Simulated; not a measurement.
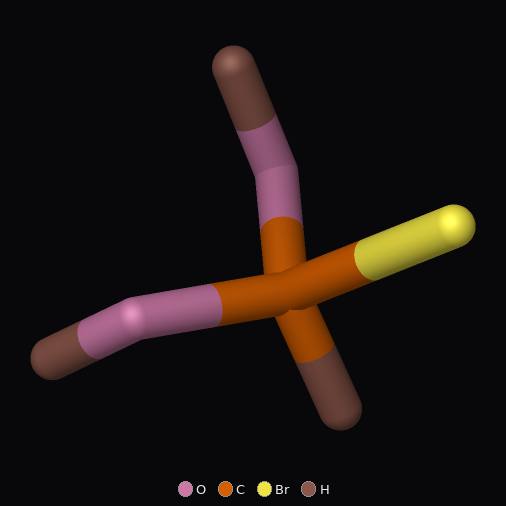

The picture shows the input geometry.

Input file:

```yaml
crystal:
  periodic: [false, false, false]
  atoms:
    - {symbol: O, position_ang: [-0.601431, 0.775717, 0.726936]}
    - {symbol: C, position_ang: [-0.129558, -0.318011, 0.061620]}
    - {symbol: O, position_ang: [1.123122, -0.133547, -0.486890]}
    - {symbol: Br, position_ang: [-1.284342, -0.812102, -1.457011]}
    - {symbol: H, position_ang: [-0.587504, 1.527968, 0.121846]}
    - {symbol: H, position_ang: [-0.188099, -1.163739, 0.747485]}
    - {symbol: H, position_ang: [1.729011, 0.055714, 0.240114]}
basis:
  gaussian: {orbitals: "6-31G*"}
hamiltonian: {xc: {name: r2SCAN}, dispersion: rvv10}
md: {timestep: 1 fs, n_steps: 50, ensemble: nvt_nose_hoover, temperature: 500, initial_velocities: maxwell_boltzmann, seed: 88}
```

Command:

```sh
dft run in.yaml --threads 2 --pin off --events-out ev --progress --plain --max-ram 4352MiB
```

Output (its end):

```
mean field -75211.62855711 eV, -2763.9763692010 hartree, gradient 1.8e-5 eV, S^2 0.000000; 1 other end points of the search recorded, 0 dependent functions left out
the calculation of the forces begins
reference -75211.62856367 eV, -2763.9763694421 hartree; 30, 30 occupied and 56, 56 virtual orbitals, 927 factors
md step    50: t =    50.00 fs  T =   297.2 K  F+E_penalty+E_count = -75211.62855711 eV  E_kin = 0.192071 eV  conserved = -75211.45748282 eV  (28 SCF iters)
Total energy: -75211.62856367 eV, -2763.9763694421 hartree
Atom 0 at    -0.563239     0.798447     0.766783 Å, force    -1.123133     1.209345    -1.611668 eV/Å
Atom 1 at    -0.121022    -0.305709     0.084891 Å, force     0.935317     1.147717    -1.032832 eV/Å
Atom 2 at     1.166569    -0.137594    -0.461026 Å, force    -0.793553    -0.366525    -0.335633 eV/Å
Atom 3 at    -1.297723    -0.819488    -1.472254 Å, force     0.180297     0.239209     0.166141 eV/Å
Atom 4 at    -0.896654     1.459406     0.061325 Å, force     0.859802    -1.070856     1.443780 eV/Å
Atom 5 at    -0.224410    -1.140885     0.713222 Å, force     0.095768    -1.273262     1.073763 eV/Å
Atom 6 at     1.737663     0.243820     0.222923 Å, force    -0.154498     0.114373     0.296448 eV/Å
Dipole moment:     0.203991     0.278780     0.344900 e Å
```

Self-consistency was reached.

Time and hardware: the calculation behind this (7 atoms in its input) needed 3.7 min (wall time) on 2 threads of Arm Neoverse V1. The host was shared, so the time is rough. The program was a development build.
